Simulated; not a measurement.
# How the conductance of Fe/GaP/Pt changes with thickness, part 4 of 7

Aim: the conductance of Fe/GaP/Pt junctions as the barrier thickens. The lower electrode is Fe bcc(001) sqrt2 x sqrt2, the upper one Pt fcc(001) sqrt2 x sqrt2; the barrier is GaP zinc blende(001) (Ga and Ga faces). In the first transport cell, after relaxation, the nearest pair of electrode and barrier is Fe–Ga at 2.50 Å, at a slant, at the lower face and Pt–Ga at 2.49 Å, at a slant, at the upper one. All share a net of side 4.002 Å, which strains the lower electrode by +0.0 %, the upper one by +0.8 % and the barrier by +2.7 %, against typed lattice constants near PBE's. The first steps treat the bulk electrodes alone.

PBE DFT, plane waves, PAW files (the session's first sound run).

So far. Step 4 (Relaxing the interfaces): The largest force component on a free atom ends at 0.011 eV/Å. The work functions of the outer faces are 3.95 and 5.62 eV. Step 5 (The open system: T(E)): At the Fermi level the transmission is 0.079 (up) and 0.055 (down), as a zone mean for one spin on this coarse mesh. At the Fermi level the layers of this cell's barrier hold from 0.058 to 0.31 states an eV and atom: none is empty there, through tails of the electrodes' states or through bands of its own.

## 6. Conductance on a fine mesh, atomic planes in the barrier 5, gap between the electrodes 9.58 Å

Level of this step: PBE DFT, plane waves, PAW files; ballistic transmission by layer matching between semi-infinite leads.

System of this step: Fe/GaP/Pt. The cell holds 53 atoms: 26 Fe, 3 Ga, 2 P and 22 Pt. Cell: a = 4.002 Å, b = 4.002 Å, c = 60.289 Å, α = 90.0°, β = 90.0°, γ = 90.0°. Regions: left electrode, 26 atoms (26 Fe); barrier, 5 atoms (3 Ga and 2 P); right electrode, 22 atoms (22 Pt). Vacuum lies along c.

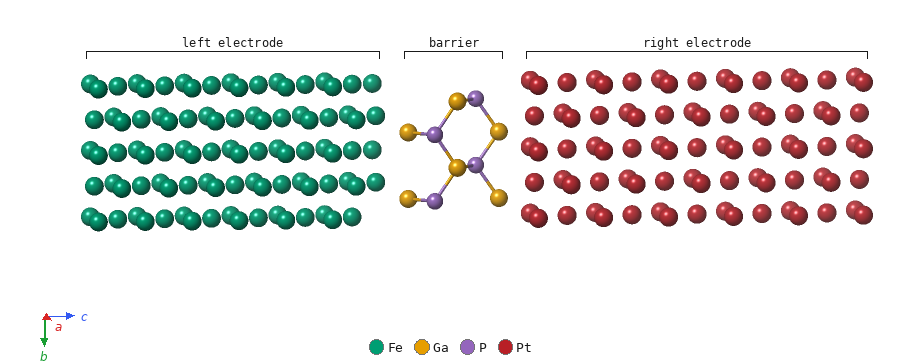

The cell of this step (iron teal, gallium orange, phosphorus purple, platinum red). 1×2×1 cells are drawn. Some periodic images of atoms are drawn too.

The conductance needs T(E) within ten thermal energies of the Fermi level, on steps under 1.5 kT, and a finer mesh (18×18), since the current can rest on few wavevectors.

The input, input.yaml:

```yaml
crystal:
  lattice:
    - [4.002, 0.0, 0.0]
    - [0.0, 4.002, 0.0]
    - [0.0, 0.0, 60.289064698]
  atoms:
    - { symbol: Fe, position: [0.0072365, 0.99317917, 0.1161072913], spin: 2.4 }
    - { symbol: Fe, position: [0.5072365, 0.49317917, 0.1161072913], spin: 2.4 }
    - { symbol: Fe, position: [0.5072365, 0.99317917, 0.1396203316], spin: 2.4 }
    - { symbol: Fe, position: [0.0072365, 0.49317917, 0.1396203316], spin: 2.4 }
    - { symbol: Fe, position: [0.0072365, 0.99317917, 0.1631333718], spin: 2.4 }
    - { symbol: Fe, position: [0.5072365, 0.49317917, 0.1631333718], spin: 2.4 }
    - { symbol: Fe, position: [0.5072365, 0.99317917, 0.186646412], spin: 2.4 }
    - { symbol: Fe, position: [0.0072365, 0.49317917, 0.186646412], spin: 2.4 }
    - { symbol: Fe, position: [0.0072365, 0.99317917, 0.2101594522], spin: 2.4 }
    - { symbol: Fe, position: [0.5072365, 0.49317917, 0.2101594522], spin: 2.4 }
    - { symbol: Fe, position: [0.5072365, 0.99317917, 0.2336724925], spin: 2.4 }
    - { symbol: Fe, position: [0.0072365, 0.49317917, 0.2336724925], spin: 2.4 }
    - { symbol: Fe, position: [0.0072365, 0.99317917, 0.2571855327], spin: 2.4 }
    - { symbol: Fe, position: [0.5072365, 0.49317917, 0.2571855327], spin: 2.4 }
    - { symbol: Fe, position: [0.5072365, 0.99317917, 0.2806985729], spin: 2.4 }
    - { symbol: Fe, position: [0.0072365, 0.49317917, 0.2806985729], spin: 2.4 }
    - { symbol: Fe, position: [0.0072365, 0.99317917, 0.3042116131], spin: 2.4 }
    - { symbol: Fe, position: [0.5072365, 0.49317917, 0.3042116131], spin: 2.4 }
    - { symbol: Fe, position: [0.5072365, 0.99317917, 0.3277246534], spin: 2.4 }
    - { symbol: Fe, position: [0.0072365, 0.49317917, 0.3277246534], spin: 2.4 }
    - { symbol: Fe, position: [0.0072365, 0.99317917, 0.3512376936], spin: 2.4 }
    - { symbol: Fe, position: [0.5072365, 0.49317917, 0.3512376936], spin: 2.4 }
    - { symbol: Fe, position: [0.5072365, 0.99317917, 0.3747507338], spin: 2.4 }
    - { symbol: Fe, position: [0.0072365, 0.49317917, 0.3747507338], spin: 2.4 }
    - { symbol: Fe, position: [0.03056286, 0.0238743, 0.398839385], spin: 2.4 }
    - { symbol: Fe, position: [0.46943714, 0.4761257, 0.398839385], spin: 2.4 }
    - { symbol: Ga, position: [0.25, 0.75, 0.4331574611] }
    - { symbol: P, position: [0.75, 0.75, 0.4559001065] }
    - { symbol: Ga, position: [0.75, 0.25, 0.4784631464] }
    - { symbol: P, position: [0.25, 0.25, 0.5009256627] }
    - { symbol: Ga, position: [0.25, 0.75, 0.5241409541] }
    - { symbol: Pt, position: [0.50823455, 0.49800351, 0.5577091491] }
    - { symbol: Pt, position: [0.99176545, 0.00199649, 0.5577091491] }
    - { symbol: Pt, position: [0.0, 0.5, 0.5905496147] }
    - { symbol: Pt, position: [0.5, 0.0, 0.5905496147] }
    - { symbol: Pt, position: [0.5, 0.5, 0.6231432918] }
    - { symbol: Pt, position: [0.0, 0.0, 0.6231432918] }
    - { symbol: Pt, position: [0.0, 0.5, 0.6557369689] }
    - { symbol: Pt, position: [0.5, 0.0, 0.6557369689] }
    - { symbol: Pt, position: [0.5, 0.5, 0.688330646] }
    - { symbol: Pt, position: [0.0, 0.0, 0.688330646] }
    - { symbol: Pt, position: [0.0, 0.5, 0.7209243231] }
    - { symbol: Pt, position: [0.5, 0.0, 0.7209243231] }
    - { symbol: Pt, position: [0.5, 0.5, 0.7535180002] }
    - { symbol: Pt, position: [0.0, 0.0, 0.7535180002] }
    - { symbol: Pt, position: [0.0, 0.5, 0.7861116773] }
    - { symbol: Pt, position: [0.5, 0.0, 0.7861116773] }
    - { symbol: Pt, position: [0.5, 0.5, 0.8187053544] }
    - { symbol: Pt, position: [0.0, 0.0, 0.8187053544] }
    - { symbol: Pt, position: [0.0, 0.5, 0.8512990315] }
    - { symbol: Pt, position: [0.5, 0.0, 0.8512990315] }
    - { symbol: Pt, position: [0.5, 0.5, 0.8838927087] }
    - { symbol: Pt, position: [0.0, 0.0, 0.8838927087] }
magnetization:
  spin_polarized: true
kpoints:
  mp_grid: { grid: [8, 8, 1] }
scf:
  occupations: { method: fermi_dirac, width: 0.1 }
  max_iter: 150
hamiltonian:
  xc: pbe
output:
  transmission:
    kmesh: [18, 18]
    e_range: [-0.26, 0.27]
    de: 0.0375
    leads: [[10, 12], [41, 43]]
```

Run with:

```sh
dft run input.yaml --threads 8 --pin off --max-ram 40960MiB --backend cuda --events-out ev --progress --plain --runs-dir out --max-vram 78GiB
```

Numbers of over 12 decimals in the logs are rounded to 6 here.

What it wrote:

```text
[...]
Crystal: 53 atoms, lattice volume = 965.590 Å³
Basis set: ecut = 420 eV, 18849 PW (Γ)
Bands: 555, of which v1, the nominal top of the filled ones, is band 431 counted from 1 (430 counted from 0)
Symmetry: 1 space group operations
[...]
k-points: 34 of 64 (time reversal used)
[...]
Starting moments: Σ|m| = 62.4 μB on 26 of 53 sites
[...]
SCF iter   1: F=—  HF=-404861.745865 eV  |F-HF|=—  |Δ(HF+E_count)|=         —  Δρ=6.63e-2 (↑6.15e-2 ↓6.63e-2)  dr2=2.59e4  dr2_m=2.36e0  M=55.776 μB ∫|m|=56.739 μB  β_m=0.30  ethr=3.10e-3  ⟨swp⟩=7.1  Hψ=152481  notcnv=0  defer=1104
[...]
SCF iter   6: F=—  HF=-404855.086833 eV  |F-HF|=—  |Δ(HF+E_count)|=   4.50e-1  Δρ=2.80e-3 (↑2.80e-3 ↓2.52e-3)  dr2=7.73e-1  dr2_m=5.33e-2  M=59.314 μB ∫|m|=62.374 μB  β_m=0.45  ethr=1.06e-4  ⟨swp⟩=2.3  Hψ=58371  notcnv=0  defer=4048
[...]
SCF iter  19: F=—  HF=-404855.153983 eV  |F-HF|=—  |Δ(HF+E_count)|=   1.69e-9  Δρ=9.08e-7 (↑9.08e-7 ↓7.83e-7)  dr2=4.02e-7  dr2_m=4.67e-10  M=59.401 μB ∫|m|=62.624 μB  β_m=0.50  ethr=1.11e-11  ⟨swp⟩=2.1  Hψ=53892  notcnv=0  defer=4043
[...]
SCF 1 converged in 21 iterations: F = -404855.153983 eV  dr2 = 8.46e-8
[...]
SCF converged after 21 iterations
[...]
--- Transmission ---
  basis      : 137 plane waves across, 54 finite elements along
  points     : 164, standing for a mesh of 18 x 18
  on the GPU : 164 up, 164 down of these points
  filling    : by the input's occupations and mesh, since the crystals that have channels conduct as metals do. If one of these is a semiconductor, that mesh has misplaced its level
[...]
filled         : 5.7 meV over the level at which it is neutral
    channels       : 4.055556e0 up, 1.746914e0 down
    conductance    : 1.4093e15 S/m² at 300 K; may be off by some 0.0 % by where its bands' edges are placed, 5.0 % from the k-mesh, 0.1 % from the distance to neutral
    slowest decay  : 0.0211 /Å at (0.5000, 0.3333)
[...]
filled         : 8.7 meV over the level at which it is neutral
    channels       : 4.391975e0 up, 4.398148e0 down
[...]
slowest decay  : 0.0383 /Å at (0.3333, 0.5000)
  junction   : crystal 0 to crystal 1, 14.80 to 43.18 Å
    transmission   : 1.956087e-1 up, 1.403017e-1 down
    conductance    : 8.1803e13 S/m² at 300 K (8.8363e13 on every other point, 8.1509e13 on every other energy)
    error estimate : 0.4 % from the energy spacing and 2.9 % from band edges of the leads and from resonances (wavevectors taken as independent; lower de), 9.7 % from the k-mesh, 50.6 % from the steps of its leads' Hamiltonians or their offsets (lay more layers), 1.0 % from the distance to neutral
    resistance     : 1.1598e-2 Ω µm² beyond half of each lead's own
```

The job ended after 8.4 min (1 × NVIDIA GB200 with 8 threads of Arm Neoverse V2, shared host; peak memory 2.9 GiB).

Numbers from this step:

| Property | Result |
| --- | --- |
| free energy | -404855.1540 eV |
| Fermi energy | 13.36 eV |
| total moment | 59.40 μB |
| transmission at the Fermi level, spin up | 0.1956 |
| transmission at the Fermi level, spin down | 0.1403 |
| potential step in the lower lead | 49.3 meV |
| ballistic conductance of the lower lead | 1.41e15 S/m² |
| ballistic conductance of the upper lead | 2.07e15 S/m² |
| junction conductance | 8.18e13 S/m² |
| error estimates by source, in the log's order | 0.4, 2.9, 9.7, 50.6, 1 % |
| resistance-area product beyond the leads | 0.01160 Ω um² |

Each spin. Table of transmission, zone mean by energy, zero at the Fermi level:

| energy (eV) | transmission, up | transmission, down |
| --- | --- | --- |
| -0.260 | 0.218 | 0.141 |
| -0.223 | 0.219 | 0.131 |
| -0.185 | 0.208 | 0.166 |
| -0.147 | 0.213 | 0.186 |
| -0.110 | 0.197 | 0.157 |
| -0.072 | 0.202 | 0.165 |
| -0.035 | 0.197 | 0.165 |
| 0.003 | 0.196 | 0.140 |
| 0.040 | 0.189 | 0.125 |
| 0.077 | 0.191 | 0.116 |
| 0.115 | 0.195 | 0.109 |
| 0.152 | 0.206 | 0.105 |
| 0.190 | 0.201 | 0.103 |
| 0.228 | 0.199 | 0.0946 |
| 0.265 | 0.218 | 0.0901 |

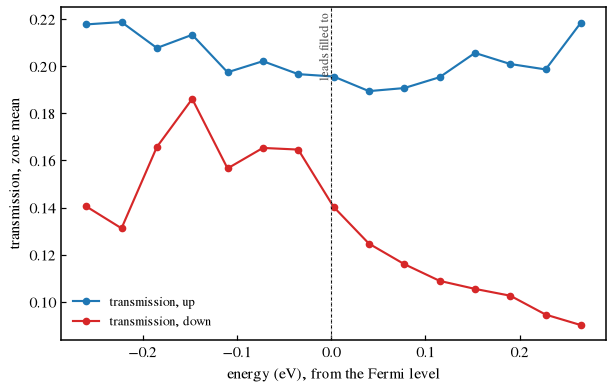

Transmission, zone mean against energy.

Each spin. Open channels, zone mean against energy, zero at the Fermi level:

| energy (eV) | lower lead, up | upper lead, up | lower lead, down | upper lead, down |
| --- | --- | --- | --- | --- |
| -0.260 | 4.33 | 4.83 | 2.07 | 4.83 |
| -0.223 | 4.29 | 5.03 | 2.01 | 5.03 |
| -0.185 | 4.32 | 5.20 | 1.92 | 5.20 |
| -0.147 | 4.33 | 5.05 | 1.93 | 5.05 |
| -0.110 | 4.24 | 4.82 | 1.81 | 4.82 |
| -0.072 | 4.17 | 4.73 | 1.78 | 4.73 |
| -0.035 | 4.17 | 4.67 | 1.76 | 4.67 |
| 0.003 | 4.06 | 4.39 | 1.75 | 4.40 |
| 0.040 | 3.96 | 3.83 | 1.82 | 3.83 |
| 0.077 | 3.92 | 3.50 | 1.85 | 3.50 |
| 0.115 | 3.75 | 3.15 | 1.81 | 3.15 |
| 0.152 | 3.35 | 2.85 | 1.77 | 2.85 |
| 0.190 | 3.03 | 2.71 | 1.83 | 2.71 |
| 0.228 | 2.87 | 2.50 | 1.91 | 2.50 |
| 0.265 | 2.49 | 2.42 | 1.85 | 2.42 |

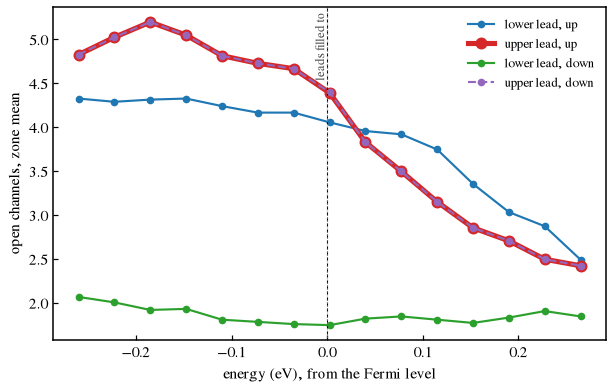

Open channels, zone mean, plotted against energy.

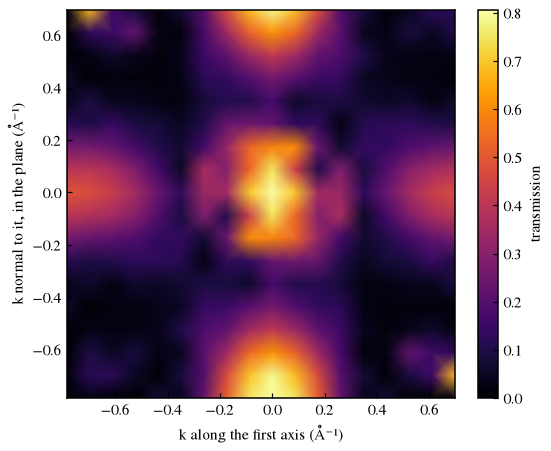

Transmission over k1 and k2. At 0.0025 eV from the Fermi level, spin up.

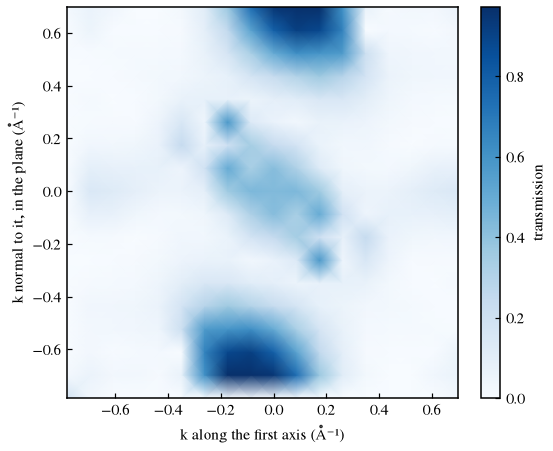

Transmission over k1 and k2. At 0.0025 eV from the Fermi level, spin dn.

G = 8.2e13 S/m² (1/G = 0.0122 Ω µm²). The largest error estimate is 51 %, from the leads' potential steps. In the worse lead the potential repeats within 49 meV, which the program flags as too much for a lead, so G carries that doubt. By hand, Landauer's formula with T at one energy: G = (e²/h) ΣT / A = 3.874e-5 S × 0.336 / 16.02 Å² = 8.1e13 S/m², with T summed over both spins. The printed value averages T over the Fermi window and is 1.0 times this.

[end of part 4 of 7]

[Logs are printed without paths, hosts, clocks, repeated set-up lines and the standing remarks that a program may print on its own settings, such as how far it seeks lower states.]

[Hosts, paths, dates, database ids (printed as entryN), source tags and the programs' standing remarks are cut or masked in the printed files.]
